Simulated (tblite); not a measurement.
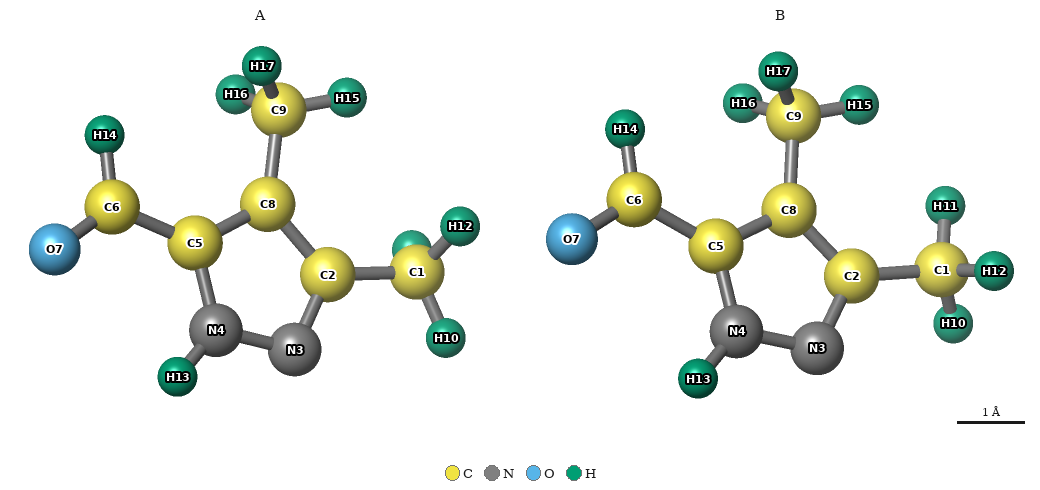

Two geometries of C6H8N2O, drawn at one scale. One is the start of a relaxation, the other its converged end. Style: ball-and-stick. Shown at a tilt.

Theory: GFN2-xTB geometry optimisation, gas phase (tblite). 

Question: Which of the two is the end point?

Answer: Structure A is the relaxed one. The energy falls by 46.8 kJ/mol in 90 geometry steps. H11 moves most after the best rigid fit: 0.87 Å. By element the largest moves are H 0.87 Å, O 0.16 Å, C 0.14 Å, N 0.13 Å. Some distances before and after: C6–O7 1.271 → 1.210 Å, N4–H13 1.047 → 1.009 Å, C9–H16 1.121 → 1.090 Å, C2–C8 1.378 → 1.408 Å. Among the angles between lasting bonds that change: C5–C6–H14 121.0° → 113.9°, N4–C5–C6 128.1° → 122.0°, C6–C5–C8 126.4° → 132.1°. Groups turn about C1–C2 by about 50°. Cost: 0.51 s on 1 thread of Intel(R) Xeon(R) Platinum 8488C (shared host).
